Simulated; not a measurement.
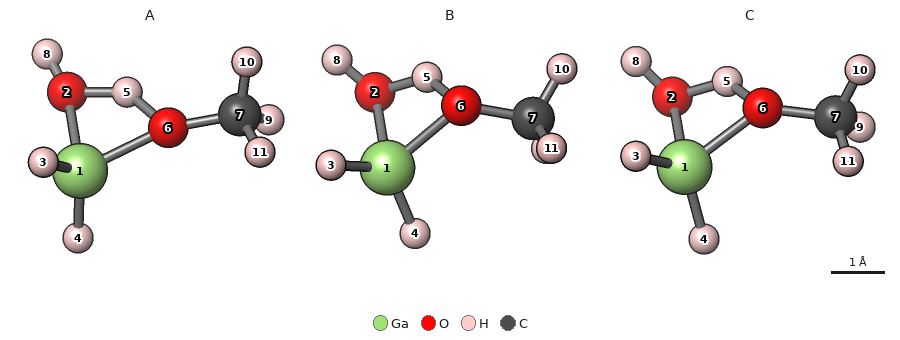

3 geometries from one constrained relaxation of CH7GaO2, in shuffled order. A ball-and-stick model, seen at a tilt.

The reaction that was planned forms Ga1–O6, O2–H5 and breaks Ga1–O2, H5–O6 (atoms numbered from 1 in input order).

Computed with an electronic-structure code, RKS PBE0-D4/def2-SVP. (held fixed: the distance between atoms 1 (Ga) and 6 (O), the distance between atoms 2 (O) and 5 (H), the distance between atoms 1 (Ga) and 2 (O), the distance between atoms 5 (H) and 6 (O), counting from 1; force threshold 0.04 eV/Å; at most 150 steps)

Order the frames from highest to lowest energy.

A, C, B. They are steps 0, 7, 17, at +44.6 kJ/mol, +4.46 kJ/mol relative to the last. Over 14 accepted moves (17 points after the start) the energy falls by 44.6 kJ/mol. Largest force component left free by the constraints: 0.94 eV/Å at the start, 0.029 eV/Å at the end. The line search rejected the trial steps at points 4, 9, 12 of the run, counted from 0. The forces were under the threshold at step 11 (counted from 0), but the run went on from there. H4 moves most after the best rigid fit: 0.72 Å. Largest moves by element: H 0.72 Å, O 0.54 Å, Ga 0.17 Å, C 0.15 Å. Some distances before and after: Ga1–H3 1.538 → 1.568 Å, C7–H9 1.094 → 1.107 Å, C7–H10 1.094 → 1.103 Å, O6–C7 1.409 → 1.402 Å. Bond angles that change, for instance: Ga1–O2–H8 163.6° → 120.7°, Ga1–O6–C7 161.5° → 127.9°, H5–O2–H8 122.5° → 114.1°. The run took 22 s on 8 threads of Intel Xeon Platinum 8488C, on a shared host.
